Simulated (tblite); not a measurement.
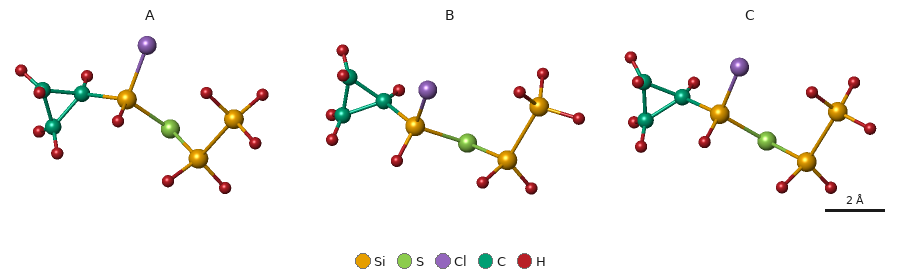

3 geometries from one relaxation of C3H11ClSSi3, in shuffled order. The picture is a ball-and-stick view, seen at a tilt.

Level of theory: GFN2-xTB geometry optimisation, gas phase (tblite). 

### Order the frames from highest to lowest energy.

A, C, B. They are steps 0, 91, 137, at +0.227 eV, +0.021 eV relative to the last. The atom that moves furthest after the best rigid fit is the Cl atom (2.07 Å). Largest moves by element: Cl 2.07 Å, H 1.61 Å, Si 1.02 Å, S 0.60 Å, C 0.55 Å. Near-neighbour distances that change, for instance: S–Si 2.121 → 2.180 Å, H–Si 1.494 → 1.458 Å, C–C 1.511 → 1.489 Å, H–Si 1.479 → 1.466 Å. Bond angles that change, for instance: Si–Si–H 108.8° → 117.1°, S–Si–H 107.2° → 99.3°, Si–S–Si 97.8° → 104.3°. Among other motions, torsion angles change about S–Si by about 45°, C–Si by about 40°, Si–Si by about 25°. The energy falls by 0.227 eV in 137 geometry steps. The run took 1.6 s on 1 thread of Arm Neoverse V2, with other jobs on the host.
